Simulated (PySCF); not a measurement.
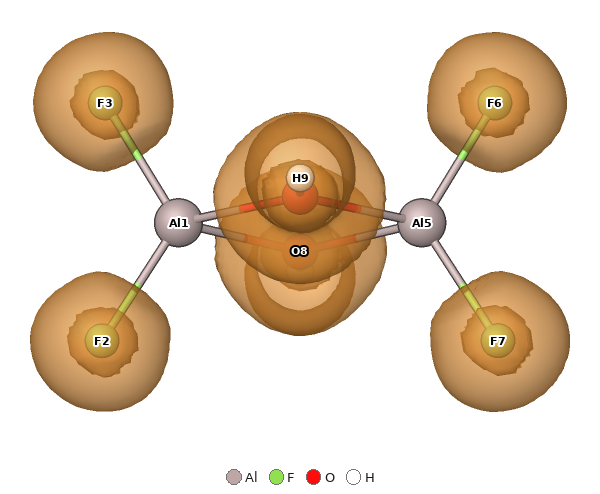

*Al2F4H2O2. Isosurface of the electron localisation function at 0.75 (orange), seen from one side. Core shells and regions of very low density are left out.*

Geometry: PBE0-D3(BJ)/def2-SVP.

All numbers below come from PBE0/pcSseg-1 Al:pcSseg-2, SCF density, gas phase, non-relativistic (PySCF).

```xyz
10

Al    1.3606   -0.3080    0.2024
F     2.5139    0.0351   -0.9366
F     1.8642   -1.0297    1.6065
O     0.1795    1.0650    0.4812
Al   -1.3379    0.2909   -0.1970
F    -2.4605   -0.0780    0.9646
F    -1.8769    1.0204   -1.5833
O    -0.1503   -1.0711   -0.5009
H     0.3214    1.9451    0.8378
H    -0.2894   -1.9464   -0.8702
```

**Where are the electrons localised?**

The ELF exceeds this value in four regions wrapped around F (the valence shell of each) and two joined regions spread over several atoms (H, O), in which their bonds and any lone pairs are merged.

Values along some short contacts:
Al–F (1.66 Å): the ELF peaks at about 0.85 in the valence shell of F, 0.6 Å from its nucleus, and is about 0.35 at the midpoint. Al–O (1.83 Å): the ELF peaks at about 0.90 in the valence shell of O, 0.6 Å from its nucleus, and is about 0.55 at the midpoint.

Cost: the PBE0/pcSseg-1 Al:pcSseg-2 NMR shielding run behind this (10 atoms in its input) needed 32 s of wall time on one thread of Arm Neoverse V1, with a peak memory of 1.1 GiB. The host was shared with other jobs, which can slow a run.
